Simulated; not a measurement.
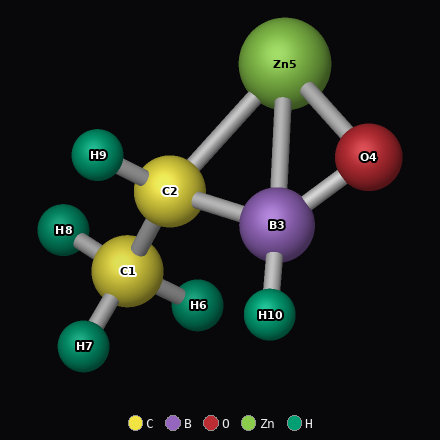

The system is C2H5BOZn; the picture shows the reference structure. Coordinates scanned: (1) bond length C1–C2; (2) angle C2–C1–H6. Nothing is relaxed (all other coordinates rigid). The grid has 15 × 15 points. Energies are in kJ/mol, from the lowest grid point. The reference is spin-restricted, which grows unreliable where a bond is stretched far. Method: RKS SPW92 (LDA)/def2-TZVP.

Its coordinates:

```yaml
atoms:
  - { symbol: C, position_ang: [-0.8764, -0.8454, 0.5079] }
  - { symbol: C, position_ang: [-0.1250, 0.4202, 0.2535] }
  - { symbol: B, position_ang: [1.2352, 0.4211, -0.5870] }
  - { symbol: O, position_ang: [1.3646, 1.1773, -1.6647] }
  - { symbol: Zn, position_ang: [-0.4899, 1.6663, -1.2838] }
  - { symbol: H, position_ang: [-1.0140, -1.4518, -0.4012] }
  - { symbol: H, position_ang: [-0.3271, -1.4725, 1.2372] }
  - { symbol: H, position_ang: [-1.8701, -0.6624, 0.9477] }
  - { symbol: H, position_ang: [-0.0433, 1.0337, 1.1708] }
  - { symbol: H, position_ang: [2.1460, -0.2866, -0.1803] }
```

Range: bond length C1–C2 from 1.225 to 2.240 Å; angle C2–C1–H6 from 87.9 to 137.9°.

### What landscape does the calculation give?

The lowest grid point is at bond length C1–C2 = 1.515 Å, angle C2–C1–H6 = 112.9°. It is the only kind of minimum in the scanned range. The highest grid point, bond length C1–C2 = 2.240 Å, angle C2–C1–H6 = 137.9°, lies 289 kJ/mol above the lowest. Round the minimum the two coordinates are nearly uncoupled.

```
angle C2–C1–H6 ↓, bond length C1–C2 →  1.225  1.297  1.370  1.442  1.515  1.588  1.660  1.733  1.805  1.878  1.950  2.023  2.095  2.168  2.240
                                137.9    237    142     87     61     54     61     77     98    124    151    180    208    236    263    289
                                134.3    218    125     71     46     40     47     64     87    113    141    170    199    228    256    282
                                130.7    202    110     57     33     28     36     53     77    104    133    162    192    221    249    276
                                127.2    190     98     46     22     18     27     45     69     96    126    156    186    215    244    271
                                123.6    180     89     37     14     10     20     38     62     90    120    150    181    211    240    267
                                120.0    173     82     31      8      4     14     33     58     86    116    146    177    207    237    264
                                116.5    169     79     27      5      1     11     30     55     83    113    144    175    205    235    262
                                112.9    168     78     26      3      0     10     29     54     82    112    143    174    204    234    261
                                109.3    171     80     28      5      1     11     30     54     82    113    143    174    204    234    261
                                105.7    176     85     32      9      4     14     32     57     84    115    145    176    206    235    263
                                102.2    185     92     39     15     10     19     37     61     88    118    148    179    208    237    265
                                 98.6    197    103     49     24     18     26     44     67     94    123    153    183    212    241    268
                                 95.0    212    117     61     35     29     36     52     75    101    130    159    189    217    246    272
                                 91.5    230    133     76     49     41     47     63     85    110    138    166    195    224    251    278
                                 87.9    252    153     95     66     56     61     76     97    121    148    176    204    231    258    284
```

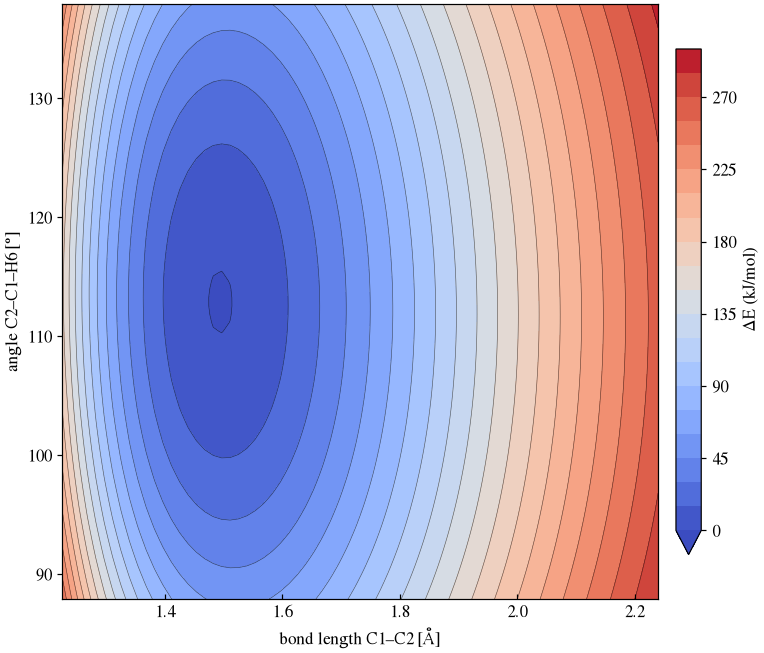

Drawn: filled contours. Between grid points the surface is interpolated.

The whole map (225 points run) took 21 min on 1 thread of AMD EPYC 7R43 64-Core Processor (Zen 3) (shared host).
